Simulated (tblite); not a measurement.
## Geometry relaxation, with input and output: C3H7Cl2NSi2

System: C3H7Cl2NSi2, SMILES N#C[SiH2][SiH2]CC(Cl)Cl.
Method: GFN2-xTB geometry optimisation, gas phase (tblite 0.8.0).

It belongs to a series of runs on one base structure; here: CH2 inserted into a Si-C bond.

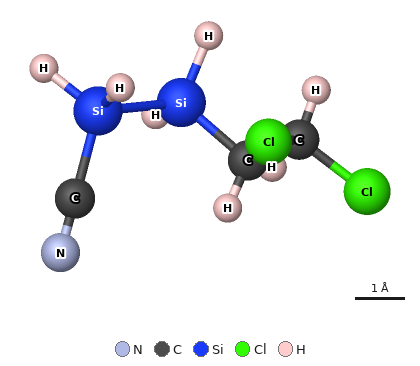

Figure 1. The structure as given in the input (ball-and-stick view, seen at a tilt). Bond lengths as drawn: C–C 1.53 Å, C–Cl 1.77 to 1.79 Å, C–H 1.10 to 1.11 Å, C–N 1.16 Å, C–Si 1.86 to 1.87 Å, H–Si 1.48 to 1.49 Å and Si–Si 2.30 Å.

## Input file
```
{"job": {"kind": "relax", "xc": "GFN2-xTB", "basis": "xTB"}, "charge": 0, "multiplicity": 1}
N      3.075000     0.852400    -1.961100
C      2.565900     0.930100    -0.922300
Si     1.761700     0.999900     0.768600
Si     0.313200    -0.788200     0.862700
C     -0.845400    -0.861800    -0.586600
C     -2.121100    -0.018300    -0.496700
Cl    -1.774500     1.727300    -0.679700
Cl    -3.256600    -0.498700    -1.770500
H      1.000700     2.267500     0.965600
H      2.741700     0.905300     1.877300
H     -0.500700    -0.761400     2.116100
H      1.100800    -2.057800     0.907700
H     -1.142500    -1.913400    -0.672500
H     -0.291900    -0.626000    -1.517700
H     -2.630700    -0.149100     0.465400
```

The first line tells a small driver script what to run in tblite; the rest is the geometry in Å.

Hardware: 1 CPU thread, shared host.

Run as:
```bash
OMP_NUM_THREADS=1 python <driver script> task.json out
```

## The program's output
```
step      E/eV     max force
  0    -691.19513    1.640
  1    -691.20446    4.699
  2    -691.28285    0.816
  3    -691.29915    0.488
  4    -691.32412    0.413
  5    -691.33922    0.566
  6    -691.35487    0.451
  7    -691.36734    0.282
  8    -691.37968    0.251
  9    -691.38770    0.194
 10    -691.39155    0.151
 11    -691.39376    0.129
 12    -691.39630    0.148
 13    -691.39928    0.141
 14    -691.40196    0.113
 15    -691.40359    0.087
 16    -691.40456    0.079
 17    -691.40548    0.089
 18    -691.40658    0.089
 19    -691.40789    0.117
 20    -691.40925    0.100
 21    -691.41037    0.096
 22    -691.41132    0.097
 23    -691.41231    0.115
 24    -691.41345    0.139
 25    -691.41476    0.120
 26    -691.41609    0.076
 27    -691.41723    0.088
 28    -691.41822    0.083
 29    -691.41920    0.105
 30    -691.42004    0.088
 31    -691.42058    0.055
 32    -691.42091    0.046
 33    -691.42121    0.054
 34    -691.42161    0.064
 35    -691.42209    0.072
 36    -691.42255    0.050
 37    -691.42295    0.052
 38    -691.42331    0.059
 39    -691.42369    0.052
 40    -691.42410    0.054
 41    -691.42450    0.066
 42    -691.42488    0.062
 43    -691.42527    0.068
 44    -691.42570    0.051
 45    -691.42617    0.044
 46    -691.42660    0.054
 47    -691.42690    0.041
 48    -691.42707    0.030
 49    -691.42719    0.026
 50    -691.42734    0.031
 51    -691.42756    0.041
 52    -691.42782    0.047
 53    -691.42805    0.037
 54    -691.42822    0.032
 55    -691.42837    0.030
 56    -691.42857    0.046
 57    -691.42882    0.047
 58    -691.42904    0.032
 59    -691.42920    0.033
 60    -691.42932    0.039
 61    -691.42947    0.047
 62    -691.42966    0.046
 63    -691.42988    0.041
 64    -691.43013    0.048
 65    -691.43037    0.052
 66    -691.43073    0.071
 67    -691.43123    0.080
 68    -691.43180    0.072
 69    -691.43223    0.057
 70    -691.43252    0.044
 71    -691.43279    0.048
 72    -691.43321    0.067
 73    -691.43381    0.076
 74    -691.43452    0.075
 75    -691.43517    0.059
 76    -691.43570    0.062
 77    -691.43627    0.080
 78    -691.43709    0.076
 79    -691.43781    0.074
 80    -691.43828    0.056
 81    -691.43853    0.062
 82    -691.43873    0.033
 83    -691.43895    0.037
 84    -691.43915    0.043
 85    -691.43934    0.036
 86    -691.43950    0.049
 87    -691.43965    0.027
 88    -691.43978    0.027
 89    -691.43985    0.021
 90    -691.43990    0.022
 91    -691.43994    0.021
 92    -691.43998    0.014
 93    -691.44001    0.016
 94    -691.44006    0.017
 95    -691.44013    0.031
 96    -691.44022    0.043
 97    -691.44032    0.042
 98    -691.44038    0.027
 99    -691.44042    0.015
100    -691.44045    0.016
101    -691.44049    0.035
102    -691.44058    0.058
103    -691.44076    0.066
104    -691.44101    0.091
105    -691.44123    0.055
106    -691.44138    0.032
107    -691.44148    0.028
108    -691.44162    0.039
109    -691.44184    0.068
110    -691.44224    0.069
111    -691.44261    0.064
112    -691.44282    0.026
113    -691.44290    0.029
114    -691.44295    0.026
115    -691.44308    0.048
116    -691.44329    0.061
117    -691.44355    0.056
118    -691.44380    0.062
119    -691.44402    0.055
120    -691.44427    0.040
121    -691.44455    0.037
122    -691.44480    0.041
123    -691.44503    0.049
124    -691.44526    0.044
125    -691.44548    0.061
126    -691.44571    0.079
127    -691.44594    0.051
128    -691.44619    0.029
129    -691.44629    0.017
130    -691.44641    0.026
131    -691.44646    0.020
132    -691.44649    0.014
133    -691.44654    0.012
134    -691.44657    0.014
135    -691.44661    0.018
136    -691.44665    0.029
137    -691.44671    0.028
138    -691.44680    0.035
139    -691.44695    0.026
140    -691.44715    0.031
141    -691.44734    0.031
142    -691.44749    0.024
143    -691.44759    0.022
144    -691.44768    0.022
145    -691.44776    0.020
146    -691.44784    0.018
147    -691.44792    0.018
148    -691.44799    0.025
149    -691.44806    0.021
150    -691.44811    0.024
151    -691.44815    0.014
152    -691.44819    0.014
153    -691.44823    0.017
154    -691.44827    0.015
155    -691.44831    0.018
156    -691.44833    0.023
157    -691.44836    0.024
158    -691.44839    0.017
159    -691.44840    0.008
```

## Trajectory as extended XYZ (Å, eV, eV/Å), 7 of the 160 frames kept, from step=0 to step=159
```
15
Properties=species:S:1:pos:R:3:forces:R:3 step=0 energy=-691.19513
N     3.0750    0.8524   -1.9611   -0.7810   0.0790   1.4400
C     2.5659    0.9301   -0.9223    0.8180   0.1070  -1.1210
Si    1.7617    0.9999    0.7686   -0.3630   0.3350   0.4490
Si    0.3132   -0.7882    0.8627    0.7200  -0.1800   1.3870
C    -0.8454   -0.8618   -0.5866   -0.7340  -0.0380  -1.1010
C    -2.1211   -0.0183   -0.4967    0.6820  -0.3230   0.1050
Cl   -1.7745    1.7273   -0.6797    0.0850  -0.1920   0.0970
Cl   -3.2566   -0.4987   -1.7705   -0.1780  -0.0170  -0.1220
H     1.0007    2.2675    0.9656    0.4320  -0.2270  -0.2740
H     2.7417    0.9053    1.8773    0.0260   0.0810  -0.4520
H    -0.5007   -0.7614    2.1161    0.1780  -0.0530  -0.3720
H     1.1008   -2.0578    0.9077   -0.3430   0.2680  -0.0700
H    -1.1425   -1.9134   -0.6725   -0.1990   0.1600  -0.1540
H    -0.2919   -0.6260   -1.5177   -0.4180  -0.0330   0.3490
H    -2.6307   -0.1491    0.4654    0.0750   0.0330  -0.1610
15
Properties=species:S:1:pos:R:3:forces:R:3 step=26 energy=-691.41609
N     3.0472    0.8992   -1.8930    0.0020   0.0160   0.0140
C     2.5554    0.9866   -0.8616   -0.0200  -0.0150  -0.0500
Si    1.7013    1.0513    0.7987    0.0120   0.0560   0.0470
Si    0.2894   -0.7846    0.9057   -0.0370  -0.0560  -0.0110
C    -0.8714   -0.9492   -0.6144    0.0270  -0.0440   0.0340
C    -2.0810   -0.0706   -0.4899   -0.0110  -0.0010  -0.0350
Cl   -1.6043    1.6452   -0.5333   -0.0330  -0.0250   0.0430
Cl   -3.2638   -0.3677   -1.8070    0.0480   0.0290   0.0210
H     1.1362    2.3988    0.8801   -0.0330   0.0000  -0.0270
H     2.8117    0.9782    1.7547    0.0350  -0.0360   0.0210
H    -0.5945   -0.7928    2.0843    0.0580   0.0240  -0.0300
H     1.0378   -2.0511    0.9250   -0.0090   0.0260   0.0220
H    -1.2100   -1.9808   -0.7023   -0.0450  -0.0560   0.0250
H    -0.3396   -0.7203   -1.5374    0.0110   0.0440  -0.0250
H    -2.6189   -0.2343    0.4466   -0.0040   0.0400  -0.0480
15
Properties=species:S:1:pos:R:3:forces:R:3 step=53 energy=-691.42805
N     3.0128    0.9603   -1.9389   -0.0110   0.0050   0.0010
C     2.5299    1.0168   -0.9012   -0.0020  -0.0130  -0.0100
Si    1.7141    1.0494    0.7800    0.0000   0.0050   0.0080
Si    0.2887   -0.7779    0.9174    0.0010  -0.0180   0.0320
C    -0.8834   -0.9850   -0.5875    0.0070  -0.0070   0.0190
C    -2.0812   -0.0859   -0.5025   -0.0200   0.0040  -0.0200
Cl   -1.5808    1.6150   -0.3621   -0.0160   0.0240  -0.0110
Cl   -3.1397   -0.2522   -1.9413    0.0200   0.0140   0.0150
H     1.1360    2.3903    0.8786    0.0040   0.0080   0.0040
H     2.8451    0.9572    1.7125    0.0070  -0.0140  -0.0090
H    -0.5674   -0.7246    2.1111   -0.0070   0.0060  -0.0070
H     1.0151   -2.0552    0.9774    0.0050   0.0170   0.0100
H    -1.2447   -2.0124   -0.6395    0.0140  -0.0220  -0.0190
H    -0.3409   -0.7886   -1.5130   -0.0170   0.0050  -0.0090
H    -2.7080   -0.2992    0.3651    0.0150  -0.0120  -0.0030
15
Properties=species:S:1:pos:R:3:forces:R:3 step=80 energy=-691.43828
N     2.7230    0.9801   -2.0668   -0.0120   0.0060  -0.0080
C     2.3655    1.0221   -0.9789   -0.0070  -0.0060   0.0090
Si    1.7521    1.0197    0.7874    0.0180  -0.0110   0.0160
Si    0.2435   -0.7293    1.0041   -0.0050  -0.0320   0.0220
C    -0.8191   -0.9712   -0.5762    0.0280  -0.0050   0.0020
C    -2.0587   -0.1275   -0.5377    0.0130  -0.0090  -0.0240
Cl   -1.6347    1.5679   -0.2079    0.0000   0.0530   0.0170
Cl   -2.9591   -0.1937   -2.0829   -0.0210  -0.0100  -0.0190
H     1.2776    2.3860    1.0135   -0.0060  -0.0030  -0.0020
H     2.9748    0.8001    1.5710    0.0050   0.0170  -0.0040
H    -0.6816   -0.5711    2.1338   -0.0030   0.0100  -0.0110
H     0.9174   -2.0222    1.2027   -0.0030   0.0120  -0.0030
H    -1.1139   -2.0147   -0.6899   -0.0200   0.0170  -0.0100
H    -0.2345   -0.7050   -1.4581    0.0110  -0.0280  -0.0080
H    -2.7568   -0.4333    0.2421    0.0010  -0.0120   0.0230
15
Properties=species:S:1:pos:R:3:forces:R:3 step=106 energy=-691.44138
N     2.5653    1.0068   -2.1009   -0.0120  -0.0030   0.0290
C     2.2765    1.0251   -0.9919    0.0020   0.0130  -0.0190
Si    1.7565    0.9954    0.8043   -0.0060   0.0120  -0.0040
Si    0.2379   -0.7444    1.0335    0.0070  -0.0110   0.0050
C    -0.7880   -0.9746   -0.5732    0.0030  -0.0010   0.0050
C    -2.0168   -0.1144   -0.5533   -0.0020   0.0050  -0.0130
Cl   -1.5784    1.5817   -0.2320   -0.0130   0.0040  -0.0130
Cl   -2.9016   -0.1933   -2.1064   -0.0240   0.0200   0.0010
H     1.2678    2.3500    1.0678    0.0070   0.0100   0.0010
H     3.0186    0.8001    1.5280    0.0010  -0.0160  -0.0010
H    -0.7173   -0.5493    2.1323    0.0100  -0.0040  -0.0060
H     0.8861   -2.0427    1.2677    0.0010  -0.0030  -0.0020
H    -1.1027   -2.0105   -0.7003    0.0060  -0.0080   0.0160
H    -0.1857   -0.7156   -1.4453    0.0240  -0.0160   0.0090
H    -2.7226   -0.4061    0.2259   -0.0040  -0.0010  -0.0080
15
Properties=species:S:1:pos:R:3:forces:R:3 step=132 energy=-691.44649
N     2.2578    1.1205   -2.1328    0.0070   0.0090   0.0030
C     2.0822    1.1032   -1.0006    0.0020   0.0040   0.0030
Si    1.7360    0.9858    0.8331   -0.0070   0.0020  -0.0060
Si    0.2394   -0.7725    1.0801    0.0040   0.0130  -0.0050
C    -0.7724   -1.0196   -0.5328    0.0020   0.0000   0.0020
C    -1.9357   -0.0741   -0.6115    0.0040  -0.0030   0.0040
Cl   -1.3988    1.6085   -0.3731    0.0000  -0.0010  -0.0050
Cl   -2.7714   -0.1809   -2.1906   -0.0070  -0.0010   0.0000
H     1.2945    2.3280    1.2175   -0.0030  -0.0080   0.0050
H     3.0552    0.7375    1.4288    0.0070  -0.0070  -0.0050
H    -0.7249   -0.5930    2.1727    0.0000   0.0030  -0.0020
H     0.9088   -2.0610    1.3091   -0.0090   0.0000   0.0050
H    -1.1606   -2.0365   -0.5983    0.0010   0.0000  -0.0050
H    -0.1258   -0.8674   -1.3986   -0.0020  -0.0090   0.0040
H    -2.6886   -0.2706    0.1533    0.0000  -0.0020   0.0040
15
Properties=species:S:1:pos:R:3:forces:R:3 step=159 energy=-691.44840
N     2.2432    1.2453   -2.1315   -0.0020   0.0020   0.0080
C     2.0692    1.1693   -1.0015    0.0000  -0.0010  -0.0050
Si    1.7485    0.9694    0.8294    0.0050  -0.0040  -0.0020
Si    0.2328   -0.7695    1.0808   -0.0070  -0.0030   0.0030
C    -0.7790   -1.0428   -0.5272    0.0020   0.0000   0.0020
C    -1.9278   -0.0816   -0.6250   -0.0040  -0.0010  -0.0060
Cl   -1.3611    1.5991   -0.4477    0.0020   0.0020   0.0000
Cl   -2.7841   -0.2275   -2.1901   -0.0010   0.0030   0.0010
H     1.3265    2.2954    1.2847   -0.0010   0.0030  -0.0030
H     3.0791    0.6816    1.3818    0.0000   0.0000   0.0010
H    -0.7374   -0.5499    2.1614    0.0010   0.0020   0.0010
H     0.8774   -2.0624    1.3520   -0.0010   0.0040  -0.0060
H    -1.1840   -2.0545   -0.5666    0.0070  -0.0010  -0.0030
H    -0.1327   -0.9223   -1.3981    0.0000  -0.0050   0.0040
H    -2.6749   -0.2416    0.1538   -0.0020  -0.0010   0.0040
```

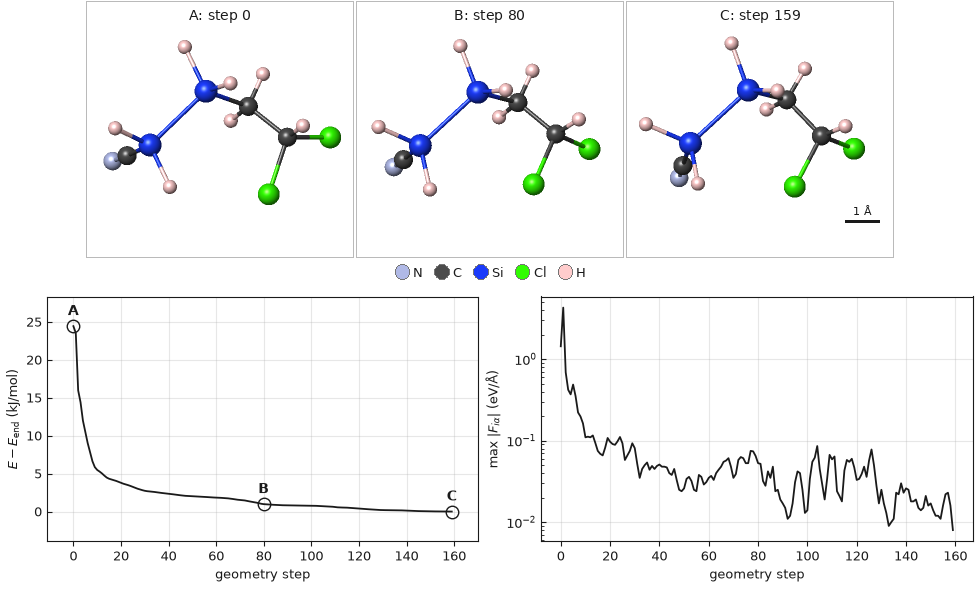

Figure 2. Frames of the relaxation (ball-and-stick view, seen at a tilt) above the curves, on which the letters mark them (steps are counted from 0).

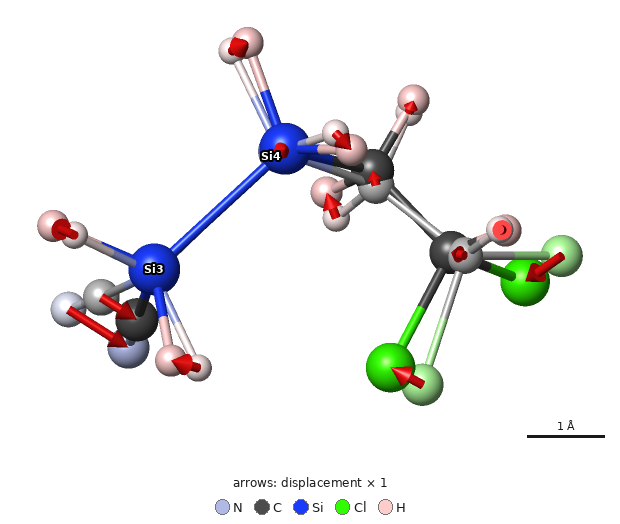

Figure 3. Start (faint) and end (solid) with the displacements as red arrows, at true length (ball-and-stick view, seen at a tilt). The two geometries are laid on each other by the best rigid fit. The largest move after the best rigid fit is that of N1, 0.93 Å. By element the largest moves are N 0.93 Å, Cl 0.69 Å, H 0.64 Å, C 0.55 Å, Si 0.24 Å. Distances before and after: Si4–C5 1.857 → 1.919 Å, C5–C6 1.532 → 1.501 Å, Si3–H9 1.492 → 1.464 Å, Si4–H11 1.495 → 1.469 Å. Among the angles that change: C2–Si3–H10 112.9° → 103.5°, Si4–Si3–H9 109.5° → 117.2°, C2–Si3–H9 111.7° → 104.9°. After 159 geometry steps the energy has fallen by 24.4 kJ/mol. The largest force component goes from 1.4 to 0.008 eV/Å. (Atoms are counted from 1 in the order of the input.)

## Key numbers

| quantity | value |
| --- | --- |
| outcome | converged |
| total energy | −691.4484 eV |
| wall time | 1.1 s |
| peak memory | 0.18 GiB |

Hardware: one thread of AMD EPYC 9R45. The machine was shared with other jobs.
